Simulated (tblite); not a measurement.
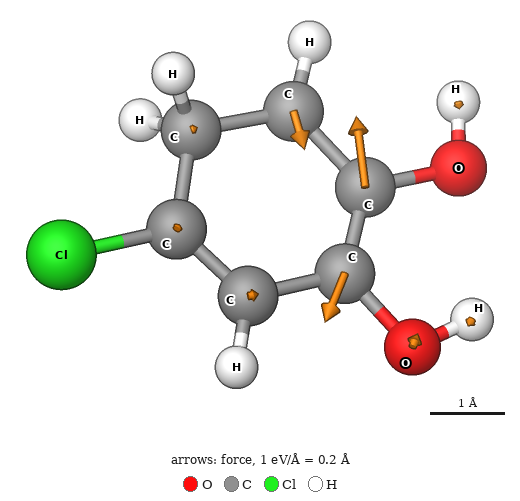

Starting geometry of C6H6ClO2 (multiplicity 2) with the computed forces as orange arrows. Style: ball-and-stick. Shown at a tilt.

Level of theory: tblite 0.8.0, GFN2-xTB geometry optimisation, gas phase. 

Q: What follows when this structure is relaxed?

A: It isn't relaxed: the largest force vector, on a C atom, is 5.30 eV/Å. The final displacements follow the starting forces only in part (cosine between the two patterns 0.57). An H atom moves most after the best rigid fit: 0.089 Å. Largest moves by element: H 0.089 Å, C 0.067 Å, O 0.057 Å, Cl 0.022 Å. Near-neighbour distances that change, for instance: C–C 1.332 → 1.422 Å, C–C 1.438 → 1.354 Å, C–C 1.451 → 1.401 Å, C–C 1.513 → 1.494 Å. Among the angles between lasting bonds that change: O–C–C 117.1° → 123.4°, O–C–C 120.2° → 115.0°, O–C–C 115.0° → 120.1°. After 21 geometry steps the energy has fallen by 8.23 kcal/mol. The run took 0.13 s on 1 thread of Arm Neoverse V2 (shared host).
